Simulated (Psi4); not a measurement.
# Si2H4ClF (SMILES F[SiH]([SiH3])Cl): TPSS/def2-SVP

Aim: the vertical ionisation energy of Si2H4ClF at TPSS/def2-SVP, from 2 runs. 

The results are computed with Psi4 1.11.

4 further runs of the same task are left out: 4 set aside as unsound or not needed. Runs told in other sessions of the task aren't counted.

## Step 1: The molecule

Si2H4ClF has 8 atoms, charge 0, and is taken as a singlet. As SMILES, `F[SiH]([SiH3])Cl`. The shape is that of a PBE0-D4/def2-TZVP optimisation.

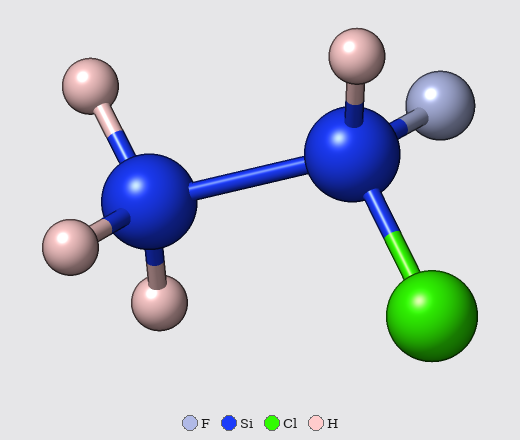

Viewed from a chosen angle; fluorine light blue, silicon blue, chlorine green, hydrogen pink.

## Step 2: The energy at TPSS/def2-SVP

Contents of clfh4si2.dat:

```
memory 1600 mb

molecule mol {
  0 1
  F     -1.329000     1.796800     0.161200
  Si    -0.382900     0.812800    -0.667700
  Si     0.539000    -0.793000     0.761300
  Cl    -1.534100    -0.130100    -2.075900
  H      0.596600     1.655400    -1.392300
  H      1.355700    -0.131100     1.812300
  H      1.403500    -1.693800    -0.044400
  H     -0.556600    -1.574100     1.389600
  symmetry c1
}

set globals {
  basis def2-SVP
  puream true
  scf_type pk
  dft_radial_points 99
  dft_spherical_points 590
  d_convergence 1e-08
  e_convergence 1e-08
}

result, w = energy('tpss', return_wfn=True)
print_variables()
```

Run with:

```bash
$ psi4 clfh4si2.dat clfh4si2.out -n 1
```

clfh4si2.out:

```text
[...]
  Running in c1 symmetry.
[...]
  Nuclear repulsion =  276.204993495700592
[...]
  Multiplicity = 1
[...]
  Nalpha       = 29
  Nbeta        = 29
[...]
    Number of basis functions: 88
[...]
   @RKS iter   1: -1141.12246983141586   -2.65840e-01   4.76017e-03 ADIIS/DIIS
[...]
   @RKS iter  11: -1141.20194381772581   -5.45697e-12   6.05149e-09 DIIS
[...]
    Orbital Energies [Eh]
    ---------------------
    Doubly Occupied:
       1A   -100.972499     2A    -65.741024     3A    -65.675998
       4A    -24.420297     5A     -9.248032     6A     -7.032156
       7A     -7.025754     8A     -7.025189     9A     -5.181792
      10A     -5.126237    11A     -3.563137    12A     -3.560728
      13A     -3.557290    14A     -3.504515    15A     -3.504083
      16A     -3.504006    17A     -1.100109    18A     -0.776397
      19A     -0.535125    20A     -0.487087    21A     -0.416893
      22A     -0.407417    23A     -0.395042    24A     -0.346131
      25A     -0.338432    26A     -0.332969    27A     -0.316725
      28A     -0.302245    29A     -0.267179
[...]
  @RKS Final Energy: -1141.20194381772581
   => Energetics <=
    Nuclear Repulsion Energy =            276.2049934957005917
    One-Electron Energy =               -2129.5026197948450317
    Two-Electron Energy =                 794.2809021013854363
    DFT Exchange-Correlation Energy =     -82.1852196199667446
    Empirical Dispersion Energy =           0.0000000000000000
    VV10 Nonlocal Energy =                  0.0000000000000000
    Total Energy =                      -1141.2019438177258053
[...]
 Multipole Moments:
 ------------------------------------------------------------------------------------
     Multipole            Electronic (a.u.)      Nuclear  (a.u.)        Total (a.u.)
 ------------------------------------------------------------------------------------
 L = 1.  Multiply by 2.5417464519 to convert [e a0] to [Debye]
 Dipole X            :         -5.9830961            6.5030866            0.5199906
 Dipole Y            :          3.5390679           -3.6919599           -0.1528921
 Dipole Z            :         -4.3387013            4.5109509            0.1722496
 Magnitude           :                                                    0.5687144
[...]
```

It took 23 s on 1 thread of Intel Xeon 6975P-C (Granite Rapids), shared host; peak memory 1 GiB.

## Step 3: The doublet cation, same level

Contents of clfh4si2.dat:

```
memory 1.6 GB

molecule m {
  1 2
  F     -1.329000     1.796800     0.161200
  Si    -0.382900     0.812800    -0.667700
  Si     0.539000    -0.793000     0.761300
  Cl    -1.534100    -0.130100    -2.075900
  H      0.596600     1.655400    -1.392300
  H      1.355700    -0.131100     1.812300
  H      1.403500    -1.693800    -0.044400
  H     -0.556600    -1.574100     1.389600
  symmetry c1
}

set {
  basis                def2-SVP
  reference            uks
  puream               true
  scf_type             pk
  dft_radial_points    99
  dft_spherical_points 590
  d_convergence        1e-08
  e_convergence        1e-08
  maxiter              100
}

e_tot = energy("tpss")
```

Run with:

```bash
$ psi4 clfh4si2.dat clfh4si2.out -n 1
```

clfh4si2.out:

```text
[...]
  Running in c1 symmetry.
[...]
  Nuclear repulsion =  276.204993495700592
[...]
  Multiplicity = 2
[...]
  Nalpha       = 29
  Nbeta        = 28
[...]
    Number of basis functions: 88
[...]
   @UKS iter   1: -1140.70963898790751    1.46991e-01   4.79343e-03 ADIIS/DIIS
[...]
   @UKS iter  15: -1140.82777211286270   -1.81899e-12   7.75620e-09 DIIS
[...]
   @S^2 Observed:                7.533209414E-01
[...]
    Orbital Energies [Eh]
    ---------------------
    Alpha Occupied:
       1A   -101.222139     2A    -65.983507     3A    -65.904694
       4A    -24.642277     5A     -9.496042     6A     -7.280385
       7A     -7.276917     8A     -7.271494     9A     -5.424833
      10A     -5.354861    11A     -3.804947    12A     -3.804380
      13A     -3.801352    14A     -3.738089    15A     -3.730455
      16A     -3.730378    17A     -1.317689    18A     -1.016155
      19A     -0.769654    20A     -0.703882    21A     -0.640243
      22A     -0.628118    23A     -0.614286    24A     -0.571055
      25A     -0.555127    26A     -0.539607    27A     -0.538411
      28A     -0.525908    29A     -0.514330
    Alpha Virtual:
[...]
  @UKS Final Energy: -1140.82777211286270
   => Energetics <=
    Nuclear Repulsion Energy =            276.2049934957005917
    One-Electron Energy =               -2116.1696881514571942
    Two-Electron Energy =                 780.9618417666544019
    DFT Exchange-Correlation Energy =     -81.8249192237605882
    Empirical Dispersion Energy =           0.0000000000000000
    VV10 Nonlocal Energy =                  0.0000000000000000
    Total Energy =                      -1140.8277721128627036
  UHF NO Occupations:
  HONO-2 :   27  A 1.9994794
  HONO-1 :   28  A 1.9991423
[...]
 Multipole Moments:
 ------------------------------------------------------------------------------------
     Multipole            Electronic (a.u.)      Nuclear  (a.u.)        Total (a.u.)
 ------------------------------------------------------------------------------------
 L = 1.  Multiply by 2.5417464519 to convert [e a0] to [Debye]
 Dipole X            :         -5.2023150            6.5030866            1.3007717
 Dipole Y            :          3.1637265           -3.6919599           -0.5282335
 Dipole Z            :         -4.1054631            4.5109509            0.4054878
 Magnitude           :                                                    1.4613206
[...]
```

Wall time 44 s (1 thread of Intel Xeon 6975P-C (Granite Rapids), shared host); peak memory 1 GiB.

## Step 4: Summary of results

Level: TPSS/def2-SVP.

```
                                          quantity           value
                    singlet Si2H4ClF: total energy  -1141.20194 Eh
                   singlet Si2H4ClF: dipole moment          1.45 D
                     singlet Si2H4ClF: HOMO energy        -7.27 eV
                     singlet Si2H4ClF: LUMO energy        -0.96 eV
                   singlet Si2H4ClF: HOMO–LUMO gap         6.31 eV
                      doublet cation: total energy  -1140.82777 Eh
doublet cation: HOMO energy (highest over α and β)       -14.00 eV
 doublet cation: LUMO energy (lowest over α and β)       -13.07 eV
                              doublet cation: ⟨S²⟩           0.753
vertical ionisation energy (to the doublet cation)       10.182 eV
```

What this shows: Removing an electron at fixed nuclei costs 10.18 eV (982 kJ/mol). The negative HOMO energy of the first species, 7.27 eV, lies 2.91 eV below that difference.
